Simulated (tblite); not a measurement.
# C2H11NOSi2: geometry relaxation (part 1 of 2)

C2H11NOSi2, SMILES OC(C[SiH3])N[SiH3], computed with GFN2-xTB geometry optimisation, gas phase (tblite 0.8.0).

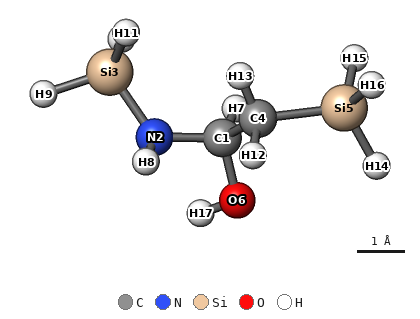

Fig. 1: The structure as given in the input (ball-and-stick view, seen at a tilt; atoms are numbered from 1 in the order of the input).

## The input
```
{"job": {"kind": "relax", "xc": "GFN2-xTB", "basis": "xTB"}, "charge": 0, "multiplicity": 1}
C     -0.006218    -0.478928    -0.680966
N     -1.397448    -0.727730    -0.296025
Si    -2.588641     0.465398    -0.175831
C      0.839836     0.076518     0.484621
Si     2.559936     0.634633    -0.038769
O      0.503449    -1.738725    -1.047323
H      0.029982     0.183815    -1.563719
H     -1.363069    -1.268966     0.543038
H     -3.870567    -0.250276     0.116432
H     -2.658805     1.199854    -1.453569
H     -2.230894     1.367878     0.958335
H      0.990977    -0.711425     1.248831
H      0.369450     0.907396     0.970904
H      3.404528    -0.459437    -0.533544
H      2.430933     1.714741    -1.057109
H      3.229516     1.235972     1.167841
H     -0.290099    -2.156220    -1.484415
```

The first line tells a small driver script what to run in tblite; the rest is the geometry in Å.

Machine: 1 CPU thread, shared host.

Run as:
```bash
OMP_NUM_THREADS=1 python <driver script> task.json out
```

## Output
```
step      E/eV     max force
  0    -553.76758    1.547
  1    -553.86943    0.502
  2    -553.89964    0.522
  3    -553.94006    0.404
  4    -553.95657    0.427
  5    -553.99004    0.378
  6    -554.00598    0.304
  7    -554.01703    0.253
  8    -554.02369    0.264
  9    -554.03037    0.231
 10    -554.03638    0.207
 11    -554.04187    0.210
 12    -554.04606    0.140
 13    -554.04891    0.141
 14    -554.05086    0.096
 15    -554.05272    0.115
 16    -554.05497    0.126
 17    -554.05758    0.139
 18    -554.06003    0.124
 19    -554.06211    0.113
 20    -554.06403    0.108
 21    -554.06593    0.114
 22    -554.06773    0.110
 23    -554.06932    0.102
 24    -554.07081    0.130
 25    -554.07246    0.111
 26    -554.07424    0.138
 27    -554.07588    0.109
 28    -554.07725    0.110
 29    -554.07844    0.115
 30    -554.07942    0.081
 31    -554.08014    0.069
 32    -554.08066    0.079
 33    -554.08103    0.091
 34    -554.08139    0.046
 35    -554.08174    0.041
 36    -554.08222    0.051
 37    -554.08260    0.069
 38    -554.08310    0.063
 39    -554.08343    0.040
 40    -554.08367    0.042
 41    -554.08391    0.038
 42    -554.08424    0.050
 43    -554.08460    0.047
 44    -554.08497    0.048
 45    -554.08539    0.056
 46    -554.08594    0.065
 47    -554.08659    0.074
 48    -554.08716    0.053
 49    -554.08760    0.053
 50    -554.08801    0.060
 51    -554.08854    0.060
 52    -554.08918    0.070
 53    -554.08984    0.062
 54    -554.09054    0.078
 55    -554.09146    0.087
 56    -554.09274    0.091
 57    -554.09403    0.076
 58    -554.09491    0.079
 59    -554.09551    0.076
 60    -554.09612    0.086
 61    -554.09703    0.113
 62    -554.09818    0.102
 63    -554.09915    0.064
 64    -554.09979    0.060
 65    -554.10036    0.057
 66    -554.10110    0.078
 67    -554.10198    0.061
 68    -554.10255    0.061
 69    -554.10288    0.044
 70    -554.10314    0.037
 71    -554.10344    0.035
 72    -554.10377    0.037
 73    -554.10425    0.037
 74    -554.10469    0.039
 75    -554.10498    0.038
 76    -554.10520    0.033
 77    -554.10549    0.037
 78    -554.10580    0.044
 79    -554.10608    0.035
 80    -554.10625    0.025
 81    -554.10634    0.023
 82    -554.10643    0.023
 83    -554.10655    0.026
 84    -554.10669    0.027
 85    -554.10682    0.023
 86    -554.10689    0.019
 87    -554.10694    0.019
 88    -554.10700    0.019
 89    -554.10710    0.032
 90    -554.10724    0.042
 91    -554.10740    0.040
 92    -554.10755    0.034
 93    -554.10769    0.032
 94    -554.10782    0.028
 95    -554.10796    0.038
 96    -554.10813    0.044
 97    -554.10834    0.039
 98    -554.10858    0.045
 99    -554.10886    0.058
100    -554.10915    0.050
101    -554.10941    0.043
102    -554.10964    0.034
103    -554.10982    0.039
104    -554.11002    0.038
105    -554.11019    0.035
106    -554.11036    0.029
107    -554.11049    0.027
108    -554.11059    0.024
109    -554.11070    0.039
110    -554.11085    0.041
111    -554.11098    0.028
112    -554.11107    0.024
113    -554.11111    0.015
114    -554.11114    0.017
115    -554.11117    0.016
116    -554.11119    0.012
117    -554.11121    0.012
118    -554.11124    0.013
119    -554.11126    0.017
120    -554.11130    0.020
121    -554.11135    0.024
122    -554.11140    0.019
123    -554.11143    0.013
124    -554.11147    0.021
125    -554.11152    0.025
126    -554.11160    0.021
127    -554.11166    0.023
128    -554.11172    0.021
129    -554.11176    0.017
130    -554.11181    0.018
131    -554.11188    0.021
132    -554.11196    0.023
133    -554.11203    0.023
134    -554.11208    0.021
135    -554.11214    0.023
136    -554.11223    0.024
137    -554.11233    0.032
138    -554.11245    0.031
139    -554.11255    0.025
140    -554.11265    0.024
141    -554.11273    0.021
142    -554.11281    0.023
143    -554.11289    0.021
144    -554.11297    0.025
145    -554.11305    0.021
146    -554.11311    0.015
147    -554.11316    0.016
148    -554.11320    0.019
149    -554.11323    0.015
150    -554.11325    0.013
151    -554.11328    0.011
152    -554.11329    0.012
153    -554.11330    0.010
154    -554.11331    0.006
```

## Trajectory as extended XYZ (Å, eV, eV/Å), 27 frames, from step=0 to step=154
```
17
Properties=species:S:1:pos:R:3:forces:R:3 step=0 energy=-553.76758
C    -0.0062   -0.4789   -0.6810   -0.1750  -0.2350   0.7680
N    -1.3974   -0.7277   -0.2960    1.1990  -0.0040  -0.4930
Si   -2.5886    0.4654   -0.1758   -1.1170   1.0460   0.2310
C     0.8398    0.0765    0.4846    0.3550  -0.8600  -0.2630
Si    2.5599    0.6346   -0.0388    0.7950   0.5550  -0.0880
O     0.5034   -1.7387   -1.0473   -0.9980  -0.2820  -0.6130
H     0.0300    0.1838   -1.5637   -0.2240   0.0910   0.3090
H    -1.3631   -1.2690    0.5430    0.0120  -0.6380   0.3840
H    -3.8706   -0.2503    0.1164    0.5480   0.2370  -0.1060
H    -2.6588    1.1999   -1.4536    0.0730  -0.1530   0.2500
H    -2.2309    1.3679    0.9583   -0.3020   0.0090  -0.2970
H     0.9910   -0.7114    1.2488   -0.3990   0.2010  -0.4020
H     0.3694    0.9074    0.9709   -0.5920   0.3260   0.0990
H     3.4045   -0.4594   -0.5335   -0.1640   0.1070   0.0240
H     2.4309    1.7147   -1.0571    0.0310  -0.3130   0.2310
H     3.2295    1.2360    1.1678   -0.2880  -0.2480  -0.4400
H    -0.2901   -2.1562   -1.4844    1.2460   0.1610   0.4070
17
Properties=species:S:1:pos:R:3:forces:R:3 step=6 energy=-554.00598
C    -0.0056   -0.4904   -0.6424   -0.0040  -0.0320  -0.0860
N    -1.3675   -0.6855   -0.2284    0.0970  -0.2510  -0.0910
Si   -2.5899    0.5137   -0.1568   -0.0470   0.0350   0.0910
C     0.8716    0.0646    0.4719   -0.2040  -0.2230   0.0390
Si    2.5944    0.6476   -0.0542   -0.0690   0.0240   0.0640
O     0.5204   -1.7267   -1.0657   -0.0480   0.0190   0.0030
H    -0.0219    0.2141   -1.4810   -0.0610   0.1310  -0.1990
H    -1.3803   -1.3536    0.5270   -0.0770  -0.1550   0.0950
H    -3.8166   -0.2329    0.1093   -0.0010  -0.0230   0.0170
H    -2.6466    1.1985   -1.4412    0.0870   0.0270  -0.0470
H    -2.3080    1.4377    0.9429   -0.1180   0.2520   0.0380
H     0.9350   -0.7254    1.2193    0.1330  -0.0160   0.1360
H     0.3101    0.8789    0.9218    0.0270   0.1850   0.0780
H     3.3976   -0.4585   -0.5465    0.0570  -0.0780  -0.0770
H     2.4396    1.7009   -1.0595    0.0210   0.0000  -0.0510
H     3.2150    1.2235    1.1444    0.0310   0.0050  -0.0120
H    -0.1944   -2.2120   -1.5020    0.1760   0.0990   0.0000
17
Properties=species:S:1:pos:R:3:forces:R:3 step=12 energy=-554.04606
C    -0.0222   -0.4934   -0.6405    0.0220   0.0030   0.0660
N    -1.3855   -0.7230   -0.2255    0.1040   0.0660   0.0280
Si   -2.5762    0.5224   -0.1307    0.0350  -0.0710  -0.0200
C     0.8539    0.0550    0.4842   -0.0290   0.0360  -0.0260
Si    2.5832    0.6351   -0.0553   -0.0840  -0.0610  -0.0170
O     0.5491   -1.7043   -1.0705   -0.0340   0.0270   0.0170
H    -0.0590    0.2271   -1.4797   -0.0280  -0.0740   0.1150
H    -1.4005   -1.4089    0.5217   -0.0260   0.0470  -0.0810
H    -3.7987   -0.2321    0.1167   -0.0630  -0.0140   0.0510
H    -2.6052    1.1936   -1.4292    0.0780  -0.0250   0.0090
H    -2.3731    1.5267    0.9293    0.0090  -0.0300  -0.0520
H     0.9440   -0.7270    1.2449   -0.0480   0.1000  -0.0580
H     0.3133    0.8934    0.9266    0.0250  -0.0160   0.0660
H     3.3949   -0.4615   -0.5654   -0.0020  -0.0530  -0.0200
H     2.4475    1.6841   -1.0674   -0.0260   0.0150  -0.0470
H     3.2180    1.2179    1.1303    0.0250  -0.0010   0.0310
H    -0.1307   -2.2108   -1.5309    0.0410   0.0530  -0.0640
17
Properties=species:S:1:pos:R:3:forces:R:3 step=18 energy=-554.06003
C    -0.0218   -0.4903   -0.6241   -0.0710   0.0610   0.0530
N    -1.3808   -0.7238   -0.2135   -0.1150  -0.0390   0.0260
Si   -2.5798    0.5078   -0.1272    0.0110   0.0290  -0.0400
C     0.8448    0.0717    0.4948    0.0770   0.0260   0.0470
Si    2.5742    0.6228   -0.0659    0.0330  -0.0100  -0.0270
O     0.5626   -1.6940   -1.0548   -0.0250   0.0590   0.0390
H    -0.0811    0.2272   -1.4592    0.0650   0.0130  -0.0030
H    -1.4195   -1.4339    0.5049    0.0440  -0.0320   0.0250
H    -3.8092   -0.2345    0.1426    0.0220   0.0130  -0.0170
H    -2.5475    1.1760   -1.4264   -0.0220  -0.0400  -0.0400
H    -2.3931    1.5462    0.9001    0.0250  -0.0380   0.0310
H     0.9337   -0.7048    1.2550    0.0050  -0.0380   0.0410
H     0.3186    0.9094    0.9582   -0.0140  -0.0280  -0.0960
H     3.3816   -0.4835   -0.5794   -0.0780   0.0300   0.0220
H     2.4369    1.6707   -1.0852   -0.0100  -0.0410   0.0080
H     3.2209    1.2029    1.1190    0.0140  -0.0170  -0.0300
H    -0.0875   -2.1755   -1.5802    0.0380   0.0520  -0.0390
17
Properties=species:S:1:pos:R:3:forces:R:3 step=24 energy=-554.07081
C    -0.0341   -0.4774   -0.5969    0.0630  -0.0530  -0.0440
N    -1.3911   -0.7313   -0.1953    0.0100   0.0010  -0.0120
Si   -2.5846    0.5029   -0.1348    0.0010   0.0100   0.0160
C     0.8408    0.0800    0.5144    0.0000   0.0320   0.0370
Si    2.5650    0.6123   -0.0742    0.0240  -0.0020   0.0080
O     0.5631   -1.6715   -1.0258    0.0770  -0.0930  -0.0460
H    -0.0785    0.2391   -1.4327   -0.0490   0.0570   0.0110
H    -1.4204   -1.4605    0.5041   -0.0080   0.0290   0.0260
H    -3.8149   -0.2296    0.1534   -0.0030   0.0180  -0.0540
H    -2.5150    1.1440   -1.4490   -0.0710  -0.0310   0.0190
H    -2.3910    1.5404    0.8914    0.0130   0.0070   0.0080
H     0.9289   -0.6927    1.2789   -0.0120   0.0070   0.0450
H     0.3176    0.9257    0.9574   -0.0230   0.0460   0.0480
H     3.3453   -0.5080   -0.5894   -0.0300  -0.0140  -0.0050
H     2.4214    1.6483   -1.1046   -0.0050  -0.0280   0.0180
H     3.2363    1.1865    1.0996    0.0120   0.0010  -0.0410
H    -0.0359   -2.1136   -1.6379    0.0000   0.0140  -0.0340
17
Properties=species:S:1:pos:R:3:forces:R:3 step=30 energy=-554.07942
C    -0.0267   -0.4773   -0.5793   -0.0240   0.0100   0.0020
N    -1.3873   -0.7416   -0.1893    0.0280   0.0130   0.0240
Si   -2.5783    0.4967   -0.1344   -0.0300  -0.0200   0.0040
C     0.8364    0.0900    0.5411   -0.0480  -0.0480  -0.0330
Si    2.5586    0.5974   -0.0747   -0.0230  -0.0060   0.0190
O     0.5794   -1.6633   -1.0255   -0.0020   0.0750  -0.0300
H    -0.0849    0.2570   -1.4006    0.0270  -0.0190  -0.0020
H    -1.4206   -1.4623    0.5184    0.0040   0.0020   0.0170
H    -3.8224   -0.2174    0.1313   -0.0080  -0.0200   0.0040
H    -2.5339    1.1057   -1.4629   -0.0180   0.0350   0.0070
H    -2.3786    1.5357    0.8910    0.0060  -0.0060  -0.0390
H     0.9182   -0.6717    1.3187   -0.0160   0.0290   0.0010
H     0.3103    0.9454    0.9668    0.0220  -0.0210   0.0110
H     3.3004   -0.5394   -0.5998    0.0240  -0.0640  -0.0130
H     2.4059    1.6192   -1.1139   -0.0100   0.0210  -0.0210
H     3.2640    1.1793    1.0699    0.0350   0.0160   0.0180
H     0.0122   -2.0588   -1.6983    0.0330   0.0030   0.0300
17
Properties=species:S:1:pos:R:3:forces:R:3 step=36 energy=-554.08222
C    -0.0289   -0.4721   -0.5731    0.0150   0.0430   0.0220
N    -1.3874   -0.7440   -0.1802    0.0350  -0.0150  -0.0340
Si   -2.5856    0.4892   -0.1373    0.0200  -0.0330  -0.0020
C     0.8323    0.0920    0.5492    0.0090   0.0060   0.0090
Si    2.5570    0.5858   -0.0755   -0.0080  -0.0080   0.0030
O     0.5942   -1.6444   -1.0312   -0.0310   0.0350   0.0210
H    -0.0864    0.2662   -1.3902   -0.0210   0.0070   0.0080
H    -1.4181   -1.4645    0.5281    0.0060   0.0210  -0.0010
H    -3.8300   -0.2234    0.1290   -0.0040  -0.0220   0.0110
H    -2.5423    1.1022   -1.4636   -0.0180   0.0150  -0.0150
H    -2.3757    1.5355    0.8759   -0.0130   0.0100   0.0020
H     0.9073   -0.6619    1.3344   -0.0030  -0.0140  -0.0220
H     0.3129    0.9513    0.9744    0.0060   0.0080  -0.0120
H     3.2842   -0.5634   -0.6029    0.0000  -0.0040   0.0140
H     2.3970    1.6067   -1.1186    0.0040  -0.0170   0.0080
H     3.2812    1.1755    1.0567    0.0020  -0.0150  -0.0130
H     0.0413   -2.0363   -1.7164    0.0000  -0.0160   0.0020
17
Properties=species:S:1:pos:R:3:forces:R:3 step=42 energy=-554.08424
C    -0.0277   -0.4581   -0.5710   -0.0100  -0.0090  -0.0210
N    -1.3829   -0.7453   -0.1855   -0.0430   0.0150   0.0200
Si   -2.5908    0.4783   -0.1431   -0.0130   0.0330  -0.0070
C     0.8306    0.0968    0.5553    0.0220   0.0280  -0.0030
Si    2.5573    0.5733   -0.0741    0.0270  -0.0110  -0.0180
O     0.6031   -1.6238   -1.0326    0.0250  -0.0210  -0.0300
H    -0.0937    0.2842   -1.3827    0.0150   0.0190  -0.0110
H    -1.4070   -1.4531    0.5359    0.0040  -0.0070  -0.0090
H    -3.8304   -0.2409    0.1315    0.0150  -0.0180   0.0060
H    -2.5648    1.1064   -1.4646   -0.0070  -0.0330  -0.0060
H    -2.3801    1.5320    0.8628   -0.0180  -0.0030   0.0160
H     0.8984   -0.6638    1.3341   -0.0090   0.0110   0.0070
H     0.3192    0.9616    0.9779   -0.0010  -0.0050   0.0190
H     3.2766   -0.5842   -0.5961   -0.0100   0.0100   0.0140
H     2.3937    1.5918   -1.1186    0.0120  -0.0170  -0.0060
H     3.2965    1.1668    1.0453   -0.0030  -0.0130   0.0090
H     0.0550   -2.0273   -1.7157   -0.0070   0.0210   0.0200
17
Properties=species:S:1:pos:R:3:forces:R:3 step=48 energy=-554.08716
C    -0.0276   -0.4290   -0.5699    0.0200   0.0160   0.0160
N    -1.3799   -0.7352   -0.1879    0.0480   0.0240   0.0000
Si   -2.6047    0.4725   -0.1492   -0.0120  -0.0360   0.0190
C     0.8305    0.1159    0.5629   -0.0160  -0.0270   0.0180
Si    2.5654    0.5492   -0.0762   -0.0230   0.0090   0.0280
O     0.6223   -1.5818   -1.0427   -0.0250   0.0270  -0.0080
H    -0.0973    0.3242   -1.3722    0.0000  -0.0140  -0.0010
H    -1.3925   -1.4407    0.5364   -0.0090   0.0010  -0.0170
H    -3.8171   -0.2847    0.1439   -0.0190   0.0060   0.0010
H    -2.6026    1.0775   -1.4818   -0.0030  -0.0120   0.0220
H    -2.4114    1.5299    0.8573   -0.0150   0.0020  -0.0240
H     0.8805   -0.6503    1.3372    0.0300  -0.0150   0.0180
H     0.3309    0.9810    0.9983    0.0030   0.0290  -0.0430
H     3.2609   -0.6275   -0.5802    0.0120  -0.0210  -0.0070
H     2.4013    1.5516   -1.1347    0.0380   0.0020  -0.0110
H     3.3219    1.1369    1.0346   -0.0050   0.0090   0.0050
H     0.0724   -1.9951   -1.7172   -0.0250   0.0000  -0.0170
17
Properties=species:S:1:pos:R:3:forces:R:3 step=54 energy=-554.09054
C    -0.0211   -0.3916   -0.5655   -0.0070  -0.0110   0.0020
N    -1.3678   -0.7135   -0.1848   -0.0030  -0.0550  -0.0140
Si   -2.6289    0.4529   -0.1479    0.0020  -0.0220  -0.0040
C     0.8346    0.1336    0.5775    0.0110  -0.0010  -0.0570
Si    2.5760    0.5201   -0.0728    0.0260   0.0040   0.0020
O     0.6364   -1.5290   -1.0656   -0.0250  -0.0130   0.0230
H    -0.0980    0.3712   -1.3583    0.0000   0.0250   0.0450
H    -1.3769   -1.4316    0.5253    0.0180  -0.0320   0.0240
H    -3.8152   -0.3368    0.1624   -0.0260  -0.0030   0.0060
H    -2.6487    1.0336   -1.4881   -0.0170   0.0260  -0.0310
H    -2.4622    1.5305    0.8379   -0.0070   0.0230   0.0120
H     0.8726   -0.6366    1.3513   -0.0200   0.0710  -0.0230
H     0.3480    1.0139    0.9986    0.0330  -0.0340   0.0070
H     3.2449   -0.6801   -0.5588    0.0130  -0.0130   0.0120
H     2.4387    1.5012   -1.1559    0.0280   0.0020   0.0150
H     3.3461    1.1077    1.0280    0.0030   0.0220   0.0090
H     0.0744   -1.9510   -1.7245   -0.0270   0.0110  -0.0280
17
Properties=species:S:1:pos:R:3:forces:R:3 step=60 energy=-554.09612
C    -0.0183   -0.3431   -0.5595   -0.0290  -0.0110  -0.0140
N    -1.3561   -0.7004   -0.1808   -0.0550   0.0210   0.0630
Si   -2.6660    0.4132   -0.1496    0.0030   0.0350  -0.0170
C     0.8486    0.1620    0.5803    0.0200   0.0290   0.0180
Si    2.6069    0.4770   -0.0662    0.0210  -0.0260  -0.0270
O     0.6370   -1.4628   -1.0995    0.0200  -0.0130  -0.0390
H    -0.1021    0.4499   -1.3200   -0.0570  -0.0160  -0.0360
H    -1.3423   -1.4313    0.5171   -0.0030  -0.0010   0.0090
H    -3.8238   -0.4105    0.1912    0.0320   0.0060  -0.0080
H    -2.7297    0.9739   -1.5006   -0.0050  -0.0130   0.0080
H    -2.5409    1.5282    0.8055    0.0110  -0.0430  -0.0070
H     0.8592   -0.5912    1.3680   -0.0050  -0.0320   0.0150
H     0.3916    1.0602    0.9933    0.0110   0.0290  -0.0030
H     3.2302   -0.7633   -0.5158    0.0200   0.0240   0.0440
H     2.5189    1.4292   -1.1793    0.0130   0.0040   0.0160
H     3.3822    1.0787    1.0249   -0.0020  -0.0040  -0.0040
H     0.0575   -1.8751   -1.7503    0.0060   0.0110  -0.0190
17
Properties=species:S:1:pos:R:3:forces:R:3 step=66 energy=-554.10110
C    -0.0258   -0.2890   -0.5539    0.0070   0.0110  -0.0010
N    -1.3493   -0.6760   -0.1545    0.0680  -0.0100  -0.0360
Si   -2.7041    0.3797   -0.1574    0.0110  -0.0240   0.0310
C     0.8634    0.1959    0.5825   -0.0210  -0.0260  -0.0280
Si    2.6388    0.4244   -0.0631   -0.0290   0.0220   0.0450
O     0.6383   -1.3812   -1.1458   -0.0440   0.0280   0.0130
H    -0.1431    0.5206   -1.2927   -0.0100  -0.0010   0.0000
H    -1.3125   -1.4265    0.5201   -0.0320   0.0170   0.0370
H    -3.8135   -0.4901    0.2166   -0.0320  -0.0200  -0.0030
H    -2.8197    0.9029   -1.5192    0.0220  -0.0080  -0.0040
H    -2.6165    1.5104    0.7767    0.0170   0.0290   0.0140
H     0.8400   -0.5491    1.3805    0.0100   0.0130  -0.0320
H     0.4481    1.1188    0.9869    0.0060  -0.0090  -0.0230
H     3.2318   -0.8495   -0.4456    0.0250  -0.0150   0.0100
H     2.6070    1.3513   -1.1984   -0.0070  -0.0120  -0.0150
H     3.4221    1.0400    1.0165   -0.0130  -0.0120   0.0000
H     0.0477   -1.7882   -1.7906    0.0210   0.0180  -0.0090
```

Run time: the GFN2-xTB geometry optimisation behind this (17 atoms in its input) needed 4 s on one thread of Arm Neoverse V1. The machine was shared with other jobs, which can slow a run.
